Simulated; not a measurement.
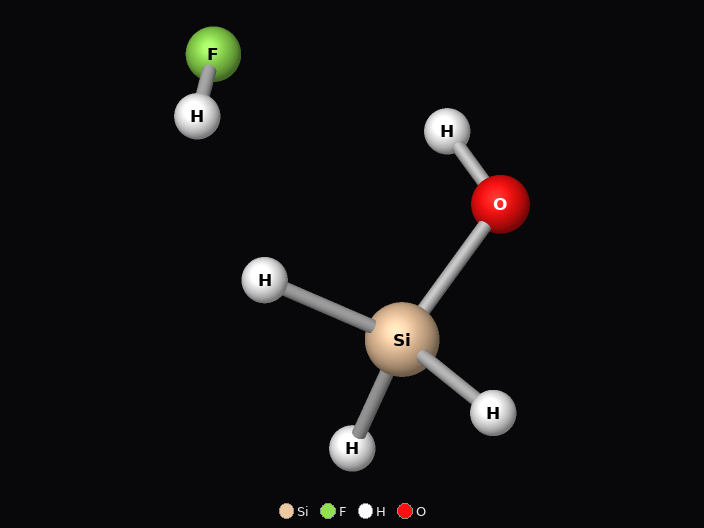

Harmonic vibrations computed with RKS PBE0-D4/def2-TZVP at a stationary point of the same level.

> How many imaginary frequencies does it have?

A minimum: no imaginary frequency, and the lowest mode lies at 75 cm⁻¹.

> How many vibrational modes are there, and where do they lie?

18 modes: 75, 129, 156, 284, 401, 441, 702, 738, 884, 939, 955, 972, 1021, 2113, 2228, 2267, 3875, 3982 cm⁻¹.

The PBE0-D4/def2-TZVP vibrational analysis behind this (8 atoms in its input) needed 50 s of wall time on 2 threads (processor not recorded). The program was a development build.
